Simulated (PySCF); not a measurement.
## Electronic structure of C5H9NO2Si in real space

```xyz
18

C    -2.8980   -1.8216   -0.4981
C    -1.5942   -1.6338   -0.6275
Si   -0.6283   -0.2247    0.1602
N    -0.9773    1.1724   -0.7767
C    -1.3785    2.3346   -0.5561
C     1.2386   -0.5065   -0.1827
O     1.7473   -1.5498   -0.5100
O     1.9363    0.6161    0.0203
C     3.3454    0.5555   -0.1818
H    -3.4142   -2.6504   -0.9585
H    -3.5135   -1.1482    0.0769
H    -1.0242   -2.3448   -1.2122
H    -0.8052   -0.1830    1.6219
H    -1.4951    3.0206   -1.3913
H    -1.6311    2.7325    0.4295
H     3.5694   -0.0356   -1.0716
H     3.8262    0.0927    0.6824
H     3.6876    1.5804   -0.3013
```

Geometry: GFN2-xTB.

Method: PySCF, PBE0/pcSseg-1, SCF density, gas phase, non-relativistic.

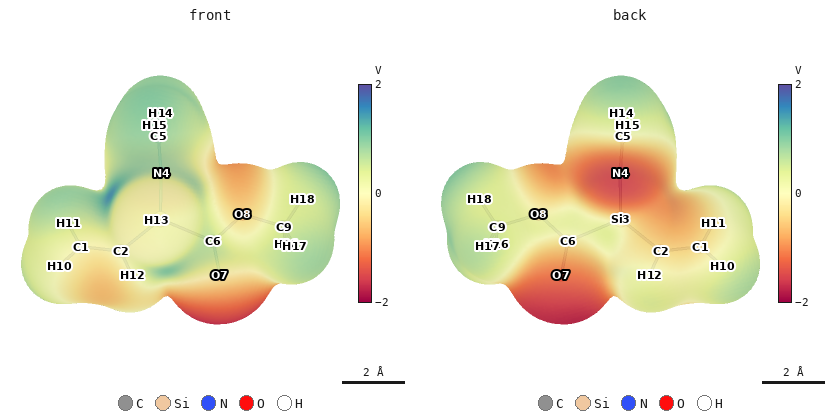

Figure 1. The molecular electrostatic potential painted on the density surface at 0.002 e/bohr³, seen from the front and from behind; red is negative and blue positive.

Question: Which sites attract a positive test charge, and which a negative one?

Answer: A positive charge is drawn to the negative regions and a negative charge to the positive ones. The most negative region (about −1.7 V, or −39 kcal/mol for a unit charge) lies over O7, the most positive (about +1.3 V, or +30 kcal/mol for a unit charge) over Si3. O7 is a likely acceptor of a hydrogen bond.

Question: How polar is the molecule by this calculation?

Answer: Its dipole moment is 2.84 D.

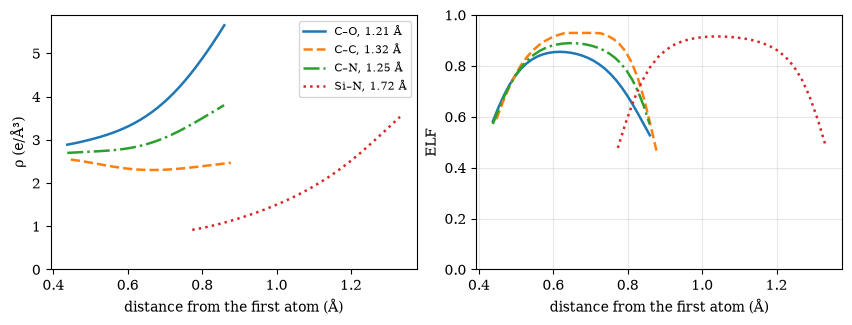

Figure 2. Total electron density and ELF along straight lines between neighbouring atoms. The curves leave out the atomic cores.

Question: What can be read from the curves?

Answer: C–O (1.21 Å): the density is about 3.3 e/Å³ at the midpoint; the ELF peaks at about 0.85 between the atoms (a multiple bond).
C–C (1.32 Å): ρ at the midpoint is about 2.3 e/Å³; the ELF peaks at about 0.95 between the atoms; a short, multiple covalent bond.
C–N (1.25 Å): the density is about 2.8 e/Å³ at the midpoint; the ELF peaks at about 0.90 between the atoms; a short, multiple covalent bond.
Si–N (1.72 Å): the density is about 1.1 e/Å³ at the midpoint; the ELF peaks at about 0.90 between the atoms: a polar covalent bond.

The PBE0/pcSseg-1 NMR shielding run behind this (18 atoms in its input) took 44 s on one thread of Arm Neoverse V2, with a peak memory of 0.91 GiB. The host was shared with other jobs, which can slow a run.
